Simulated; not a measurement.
## WS2/WSe2 (heterobilayer): band edges against the vacuum level

Wanted: ionisation potential and electron affinity of WS2/WSe2 (heterobilayer) from density functionals and G0W0.

Main program and level: unnamed code; density functionals and G0W0, plane waves, PAW, Coulomb interaction cut off across the vacuum.

## 1. Set-up

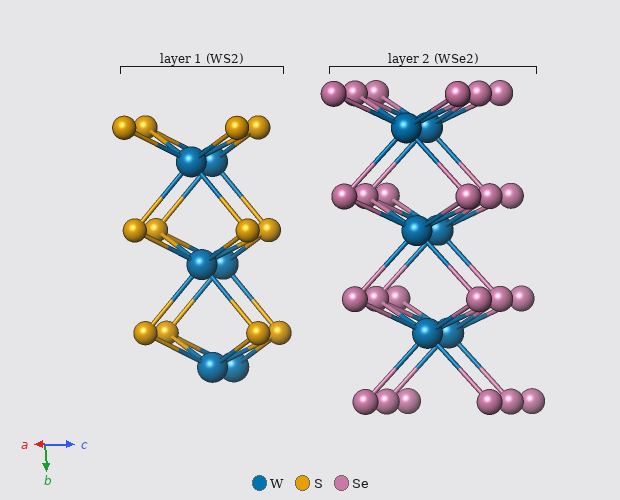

The cell as given, from the side, with the c axis across the page (tungsten blue, sulfur orange, selenium pink). 2×3×1 cells are drawn. Bonds to atoms that aren't drawn are left out. Some periodic images of atoms are drawn too.

The cell holds 6 atoms: 2 W, 2 S and 2 Se. Its edges and angles: a = 3.219 Å, b = 3.219 Å, c = 42.200 Å, α = 90.0°, β = 90.0°, γ = 120.0°. Regions: layer 1 (WS2), 3 atoms (1 W and 2 S); layer 2 (WSe2), 3 atoms (1 W and 2 Se). Vacuum lies along c.

Coordinates:

```cif
data_structure
_symmetry_space_group_name_H-M 'P 1'
_symmetry_Int_Tables_number 1
_cell_length_a 3.2190
_cell_length_b 3.2190
_cell_length_c 42.2000
_cell_angle_alpha 90.000
_cell_angle_beta 90.000
_cell_angle_gamma 120.000
_cell_volume 378.69
loop_
_atom_site_label
_atom_site_type_symbol
_atom_site_fract_x
_atom_site_fract_y
_atom_site_fract_z
_atom_site_occupancy
W1 W 0.33333 0.66667 0.42457 1
S2 S 0.66667 0.33333 0.46135 1
S3 S 0.66667 0.33333 0.38772 1
W4 W 0.66667 0.33333 0.57177 1
Se5 Se 0.00000 0.00000 0.61228 1
Se6 Se 0.00000 0.00000 0.53131 1
```

The structure was relaxed with PBE-D3(BJ). In the band run's own cell and settings the largest force is 0.13 eV/Å. The runs that relaxed it are not among those shown. Spin-orbit coupling is left out unless a step names it. The default PAW set here is soft_1. Its files were made with PBE. The Coulomb interaction is cut off across the vacuum.

## 2. PBE, 9×9×1 mesh

The cheap functional maps the bands first; the places of the edges decide which points the dearer methods must see.

This step: DFT, PBE, plane waves, PAW.

File input.yaml:

```yaml
crystal:
  lattice:
    - [3.2190022178, 0.0, 0.0]
    - [-1.6095011089, 2.7877376955, 0.0]
    - [0.0, 0.0, 42.2]
  atoms:
    - { symbol: W, position: [0.3333333333, 0.6666666667, 0.4245745955] }
    - { symbol: S, position: [0.6666666667, 0.3333333333, 0.4613509029] }
    - { symbol: S, position: [0.6666666667, 0.3333333333, 0.3877223768] }
    - { symbol: W, position: [0.6666666667, 0.3333333333, 0.5717748791] }
    - { symbol: Se, position: [0.0, 0.0, 0.6122776232] }
    - { symbol: Se, position: [0.0, 0.0, 0.5313146296] }
  periodic: [true, true, false]
kpoints:
  mp_grid: { grid: [9, 9, 1] }
  band_path:
    path:
      - [0, 0, 0]
      - [0.5, 0, 0]
      - [0.3333333333333, 0.3333333333333, 0]
      - [0, 0, 0]
    npoints: 10
hamiltonian:
  xc: pbe
  pseudopotentials: { kind: paw, paw: { folder: "./paw" } }
scf:
  occupations: { method: fermi_dirac, width: 0.02 }
  n_extra_bands: 6
output:
  eigenvalues: true
  forces: true
  stress: true
  write_density: true
  write_potential: true
  elf: true
  volumetric_format: npy
```

Run with:

```sh
$ dft run input.yaml --threads 3 --pin off --max-ram 92160MiB --backend cuda --events-out ev --progress --plain --runs-dir out --devices 1 --max-vram 13GiB
```

Numbers of over 12 decimals in the logs are rounded to 6 here.

What it wrote:

```text
scf.n_extra_bands = 6 over 36 filled bands (N_el = 72.0): the run solves 42 bands
GPUs: using 1 of 1 available (devices: 1).
Engine: dft, x86_64-unknown-linux-gnu
Pseudopotentials: kind: paw
Pseudopotential: W, paw, valence charge 14, recommended cutoff 420 eV (normal), <dir>
Pseudopotential: S, paw, valence charge 6, recommended cutoff 420 eV (normal), <dir>
Pseudopotential: Se, paw, valence charge 16, recommended cutoff 420 eV (normal), <dir>
Functional definition: PBE
  parameter kappa = 0.804
  parameter beta = 0.066725
  exchange = pbe_x(kappa = kappa, mu = beta*pi^2/3)
  correlation = pbe_c(beta = beta)
device memory: the entry about to start is reckoned to put 6.1 GiB on a device that reports 55.4 GiB free (of which the cap on the GPU budget leaves the run 13.0 GiB)
GPU FFT provider: cuFFT
GPU libraries: cuBLAS 13.8.2, cuFFT 12.4.0, cuSOLVER 12.3.4
Crystal: 6 atoms, lattice volume = 378.692 Å³
Basis set: ecut = 420 eV, 7521 PW (Γ), exchange–correlation on 48×48×576 points (8 copies of the dense FFT grid, shifted against one another)
Bands: 42, of which v1, the nominal top of the filled ones, is band 36 counted from 1 (35 counted from 0)
Symmetry: 6 space group operations
Space group: P3m1 (ITA 156), of the structure as read, at distance tolerance 7.2e-5 Å
k-points: 12 of 81 (time reversal used)
Non-local potential: W, projectors of the file, l = 0: 3, l = 1: 2, l = 2: 2, l = 3: 1
Non-local potential: S, projectors of the file, l = 0: 2, l = 1: 2, l = 2: 1
Non-local potential: Se, projectors of the file, l = 0: 2, l = 1: 2, l = 2: 3, l = 3: 1
PAW form: soft (Blöchl's): semilocal exchange-correlation on the pseudo side does not see the compensation charge
PAW one-centre angular grid: W, 590 points (default); XC on 64 Gauss nodes
PAW one-centre angular grid: S, 110 points (default); XC on 64 Gauss nodes
PAW one-centre angular grid: Se, 590 points (default); XC on 64 Gauss nodes
Initial wavefunctions: pseudopotential atomic-orbital guess
GPU buffer pool allocated for 165888 grid points (all kernels)
GPU transforms: local potential and band sums: pruned to the plane-wave sphere, on 24×24×288
Functional: x = pbe(κ = 0.804, μ = 0.219515), c = pbe(β = 0.066725)
SCF iter   1: F=—  HF=-33518.857003 eV  |F-HF|=—  |Δ(HF+E_count)|=         —  Δρ=2.24e-2  dr2=2.64e0  ethr=3.10e-3  ⟨swp⟩=15.2  Hψ=3195  notcnv=0
preconditioner: auto → Resta (q_TF=auto, 2.069 Å⁻¹)  ε∞=2.9  [insulator: Δε(μ)=1.131 eV  Ē_g=8.417 eV  σ=0.020 eV  W_gap=1.00  n_scr=26 (ndim 8)  ℏωp=11.4 eV  f_vac=0.688  D(μ)=0.00/eV (n_scr^D=0)  ε∞_Penn≈2.9  vacuum switching on, ρ_ref=5.1e-3 e/Å³]
SCF iter   2: F=—  HF=-33518.251147 eV  |F-HF|=—  |Δ(HF+E_count)|=   6.06e-1  Δρ=1.09e-2  dr2=6.25e-1  ethr=3.10e-3  ⟨swp⟩=3.6  Hψ=1028  notcnv=0  defer=18
SCF iter   3: F=—  HF=-33518.175929 eV  |F-HF|=—  |Δ(HF+E_count)|=   7.52e-2  Δρ=6.03e-3  dr2=2.56e-1  ethr=8.69e-4  ⟨swp⟩=4.2  Hψ=1321  notcnv=0  defer=18
SCF iter   4: F=—  HF=-33518.144118 eV  |F-HF|=—  |Δ(HF+E_count)|=   3.18e-2  Δρ=1.99e-3  dr2=2.97e-2  ethr=3.56e-4  ⟨swp⟩=4.6  Hψ=1175  notcnv=0  defer=18
SCF iter   5: F=—  HF=-33518.145267 eV  |F-HF|=—  |Δ(HF+E_count)|=   1.15e-3  Δρ=1.18e-3  dr2=3.10e-2  ethr=4.12e-5  ⟨swp⟩=5.2  Hψ=1118  notcnv=0  defer=18
SCF iter   6: F=—  HF=-33518.143241 eV  |F-HF|=—  |Δ(HF+E_count)|=   2.03e-3  Δρ=6.73e-4  dr2=5.85e-3  ethr=4.12e-5  ⟨swp⟩=3.2  Hψ=719  notcnv=0  defer=18
SCF iter   7: F=—  HF=-33518.142842 eV  |F-HF|=—  |Δ(HF+E_count)|=   4.00e-4  Δρ=2.09e-4  dr2=3.26e-4  ethr=8.13e-6  ⟨swp⟩=3.0  Hψ=810  notcnv=0  defer=18
SCF iter   8: F=—  HF=-33518.142912 eV  |F-HF|=—  |Δ(HF+E_count)|=   7.09e-5  Δρ=1.14e-4  dr2=2.64e-4  ethr=4.53e-7  ⟨swp⟩=3.1  Hψ=992  notcnv=0  defer=18
SCF iter   9: F=—  HF=-33518.142841 eV  |F-HF|=—  |Δ(HF+E_count)|=   7.19e-5  Δρ=5.17e-5  dr2=2.52e-5  ethr=3.67e-7  ⟨swp⟩=2.8  Hψ=719  notcnv=0  defer=18
SCF iter  10: F=—  HF=-33518.143250 eV  |F-HF|=—  |Δ(HF+E_count)|=   4.10e-4  Δρ=1.56e-5  dr2=1.16e-6  ethr=3.50e-8  ⟨swp⟩=3.1  Hψ=883  notcnv=0  defer=18
SCF iter  11: F=—  HF=-33518.143251 eV  |F-HF|=—  |Δ(HF+E_count)|=   6.82e-7  Δρ=4.25e-6  dr2=1.44e-7  ethr=1.61e-9  ⟨swp⟩=3.0  Hψ=1101  notcnv=0  defer=18
SCF iter  12: F=-33518.143251 eV  HF=-33518.143251 eV  |F-HF|=7.39e-9  |Δ(HF+E_count)|=   6.74e-8  Δρ=1.98e-6  dr2=3.09e-8  ethr=1.39e-10  ⟨swp⟩=29.8  Hψ=6418  notcnv=0
SCF 1 converged in 12 iterations: F = -33518.143251 eV  dr2 = 3.09e-8
[...]
device memory: the entry about to start is reckoned to put 4.0 GiB on a device that reports 52.0 GiB free (of which the cap on the GPU budget leaves the run 13.0 GiB)
NSCF: frozen V_eff on 31 k-points
WARN: The input density's exchange-correlation potential varies sharply where the density is thin. Do not read a vacuum level from v_tot or v_xc, or from such a field of the output density. On a cell that repeats whose density bears no net charge and no dipole along the vacuum's axis use v_es (v_loc + v_h of the components); under efield.dipole_correction with no amplitude use v_es + v_field, which holds any external [...]
SCF converged after 12 iterations
Free energy (F): -33518.143251 eV
Harris-Foulkes:  -33518.143251 eV  (|F-HF|=7.39e-9)
Internal energy: -33518.143251 eV  (E = F + TS)
E sigma→0 (E₀):  -33518.143251 eV
Fermi energy:    -4.549057 eV
--- Per-component energies (eV) ---
  E_band       = -2279.332885
  E_kinetic    = 1279.283285
  E_local      = -362064.272262  (includes V_loc(G=0)·N_el)
  E_nonlocal   = -690.157768
  E_hartree    = 180362.813537
  E_xc         = -884.958612
  E_vxc        = -811.129757  (∫ρ·V_xc dr)
  E_paw        = -22632.048975  (= ΣΔE_a)
  E_vpaw       = -718.666161  (= ΣTr[D̂ρ^β])
  E_aug_tail   = -0.000421  (compensation charges beyond the density's cutoff)
  E_ewald      = 171111.197966
  E_smearing   = -0.000000  (= −TS)
  E_closure    = -0.000000  (closes the sum)
  Σ components = -33518.143251   (vs F -33518.143251, Δ=0.00e0)
--- Forces (eV/Å), atoms counted from 1 ---
  atom   1  W      0.00000000    -0.00000000    -0.08965188
  atom   2  S     -0.00000000     0.00000000    -0.02485002
  atom   3  S      0.00000000     0.00000000    -0.11191762
  atom   4  W      0.00000000    -0.00000000     0.07915776
  atom   5  Se     0.00000000     0.00000000     0.13254598
  atom   6  Se     0.00000000     0.00000000     0.01471491
  max |Σ_I F_I| component: 8.65e-7 eV/Å
--- 2D stress c σ (N/m, compression-positive) ---
        4.303562       0.000000       0.000000
        0.000000       4.303562       0.000000
        0.000000       0.000000       0.000000
  P = ½ c Tr σ = 4.3036 N/m
--- Band table (eV; the first three rows and the last of 12) ---
  k-point 0: bands = [... 32 lower, -6.0510, -6.0510, -5.8562, -5.0619, -2.8994, -2.8994, -2.6980, -2.6980, ... 2 higher]
  k-point 1: bands = [... 32 lower, -6.3777, -6.1664, -5.8778, -5.3375, -3.0353, -2.9630, -2.8711, -2.5490, ... 2 higher]
  k-point 2: bands = [... 32 lower, -6.6626, -6.5378, -6.2767, -6.0082, -3.4466, -3.1573, -3.0296, -2.6453, ... 2 higher]
  k-point 11: bands = [... 32 lower, -7.8808, -7.6706, -5.6917, -5.0785, -4.0349, -3.1126, -2.5099, -2.3509, ... 2 higher]
```

Wall time 21 s (1 × NVIDIA H100 80GB HBM3 (shared by 6 runs) with 3 threads of AMD EPYC 7R13 (Zen 3), shared host); peak memory 1.1 GiB; 8.1 s of CPU time.

Numbers from this step:

| Property | Result |
| --- | --- |
| filled bands | 36 |
| gap | 1.027 eV |
| valence top at | Γ |
| conduction bottom at | K |
| least direct gap | 1.044 eV |
| cell height | 42.2 Å |
| thickness between outer atoms | 9.476 Å |
| ionisation potential (top face) | 4.974 eV |
| electron affinity (top face) | 3.947 eV |

The gap is indirect, with the least direct gap 0.017 eV higher.

The planar mean of the electrostatic potential energy oscillates, so the rows of the table below give means over windows of 2 Å about each position, cut where the curve ends. Its maxima inside the range that stand out by 2 % of the span (Å: eV): -4.1: -12.4, -2.3: -12.6, -0.1: -1.15. Its minima: -4.5: -14.1, -3.2: -20.0, -1.8: -14.1, 3.1: -19.2.

The planar mean of the electrostatic potential energy by height above the sheet's middle; means over each step:

```
height above the sheet's middle (Å)  planar mean of the electrostatic potential energy (eV)
                                -10                                                  0.0881
                                 -8                                                  0.0808
                                 -6                                                   -2.90
                                 -4                                                   -15.4
                                 -2                                                   -13.7
                                  0                                                   -3.83
                                  2                                                   -12.2
                                  4                                                   -12.5
                                  6                                                   -3.02
                                  8                                                 -0.0998
                                 10                                                 -0.0882
```

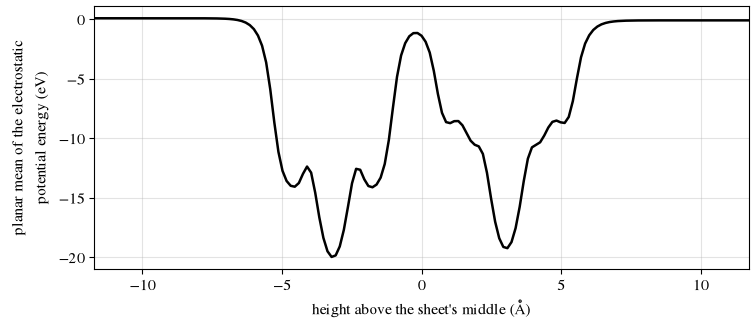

Planar mean of the electrostatic potential energy against height above the sheet's middle.

## 3. HSE06, 9×9×1 mesh

HSE06 mixes in a quarter of exact exchange at short range. Exchange couples all pairs of k points, which makes a full band path dear, so levels are read on the mesh and at chosen points.

This step: DFT, HSE06, plane waves, PAW.

input.yaml, as its differences from that of step 2:

```diff
@@ -16,13 +16,9 @@
   band_path:
-    path:
-      - [0, 0, 0]
-      - [0.5, 0, 0]
-      - [0.3333333333333, 0.3333333333333, 0]
-      - [0, 0, 0]
-    npoints: 10
+    path: [[0.0, 0.0, 0.0], [0.5, 0.0, 0.0], [0.3333333333, 0.3333333333, 0.0]]
+    npoints: 1
 hamiltonian:
-  xc: pbe
+  xc: hse06
   pseudopotentials: { kind: paw, paw: { folder: "./paw" } }
 scf:
-  occupations: { method: fermi_dirac, width: 0.02 }
+  occupations: { method: fixed }
   n_extra_bands: 6
@@ -30,7 +26 @@
   eigenvalues: true
-  forces: true
-  stress: true
-  write_density: true
-  write_potential: true
-  elf: true
-  volumetric_format: npy
```

What it wrote:

```text
[...]
GPUs: using 1 of 1 available (devices: 1).
[...]
davidson cushion auto → on  (no smearing: the cushion is to keep the highest requested band from converging to the state above it; pin scf.eigensolver.cushion to override)
[...]
GPU FFT provider: cuFFT
GPU libraries: cuBLAS 13.8.2, cuFFT 12.4.0, cuSOLVER 12.3.4
Crystal: 6 atoms, lattice volume = 378.692 Å³
Basis set: ecut = 420 eV, 7521 PW (Γ)
Bands: 42, of which v1, the nominal top of the filled ones, is band 36 counted from 1 (35 counted from 0)
Symmetry: 6 space group operations
[...]
k-points: 12 of 81 (time reversal used)
[...]
GPU buffer pool allocated for 165888 grid points (all kernels)
[...]
iter 1 solved again at ethr=3.55e-3 eV; its pass at ethr=1.00e-1 eV (dr2=2.56e0 eV) is discarded
[...]
NSCF: frozen V_eff on 3 k-points
hybrid SCF converged: 2 outer / 15 inner (+12 warm-up), last move |dexx| = 2.70e-6 eV, tail = 1.13e-7 eV
Stability not checked: this state was not tested for a lower state beside it, because the functional holds exact exchange (a hybrid, or Hartree-Fock), whose exchange loop this test does not read (fock_operator; see scf.lower_state_search)
Free energy (F): -33524.024098 eV
Frozen-core exchange: fock
[...]
Internal energy: -33524.024098 eV  (E = F + TS)
E sigma→0 (E₀):  -33524.024098 eV
Fermi energy:    -5.452029 eV
[...]
--- Band table (eV; the first three rows and the last of 12) ---
  k-point 0: bands = [... 32 lower, -6.5554, -6.5554, -6.3173, -5.4560, -2.6085, -2.6085, -2.4389, -2.4389, ... 2 higher]
  k-point 1: bands = [... 32 lower, -6.9220, -6.7241, -6.3558, -5.7643, -2.7955, -2.6825, -2.6340, -2.2256, ... 2 higher]
  k-point 2: bands = [... 32 lower, -7.3041, -7.1649, -6.8172, -6.5060, -3.2632, -2.9488, -2.8047, -2.3387, ... 2 higher]
  k-point 11: bands = [... 32 lower, -8.7149, -8.4202, -6.1058, -5.4520, -4.0008, -2.9629, -2.2239, -1.9981, ... 2 higher]
  the weakly bound empty levels are not read free of the cell's end (exact_exchange)
```

Wall time 52 s (1 × NVIDIA H100 80GB HBM3 (shared by 6 runs) with 3 threads); peak memory 2.1 GiB; 77 s of CPU time.

Numbers from this step:

| Quantity | Value |
| --- | --- |
| gap | 1.451 eV |
| valence top at | K |
| conduction bottom at | K |
| least direct gap | 1.451 eV |
| cell height | 42.2 Å |
| thickness between outer atoms | 9.476 Å |
| ionisation potential (top face) | 5.382 eV |
| electron affinity (top face) | 3.931 eV |
| exact-exchange fraction | 0.25 |

The gap stands +0.42 eV against PBE, and the valence top moves to (0.333, 0.333, 0.000).

(Continued in part 2 of 2.)

[Paths, hosts, dates, memory and timing lines, banners, echoed tables and standing remarks are left out of the program output.]

[Logs are printed without paths, hosts, clocks, repeated set-up lines and the standing remarks that a program may print on its own settings, such as how far it seeks lower states.]

[Runs of the session that timed out or met a known fault of the program may be left out.]

[Cells called generated may have been cut or substituted from an entry of the Crystallography Open Database or the Materials Project.]

[Hosts, paths, dates, database ids (printed as entryN), source tags and the programs' standing remarks are cut or masked in the printed files.]
